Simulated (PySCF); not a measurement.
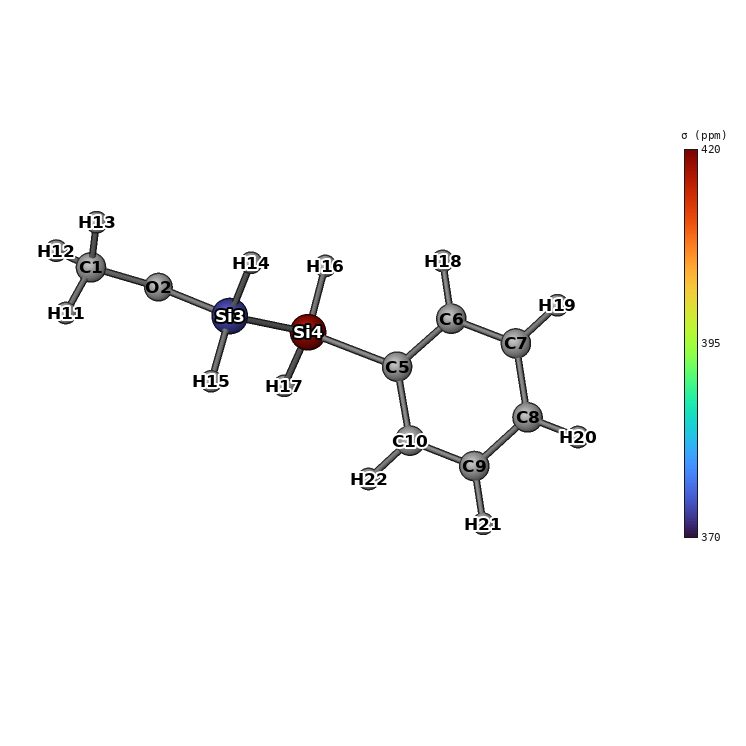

Atoms are coloured by their isotropic NMR shieldings (Si only, the others grey). The geometry was computed by an optimisation with GFN2-xTB. No frequency run is at hand to confirm it as a minimum. Method: GIAO PBE0/pcSseg-1 NMR shielding, non-relativistic, gas phase (PySCF 2.14.0).

List the isotropic NMR shieldings of the Si atoms.

```csv
atom,σ (ppm)
Si3,373.2
Si4,419.0
```

The geometry is semi-empirical. Around Si such bond lengths and angles can be off by a tenth of an ångström or more and by several degrees, and values that hang on the shape move with them.

The PBE0/pcSseg-1 NMR shielding run behind this (22 atoms in its input) needed 1.7 min (wall time) on one thread of Arm Neoverse N1, with a peak memory of 1.1 GiB. The host was shared with other jobs.
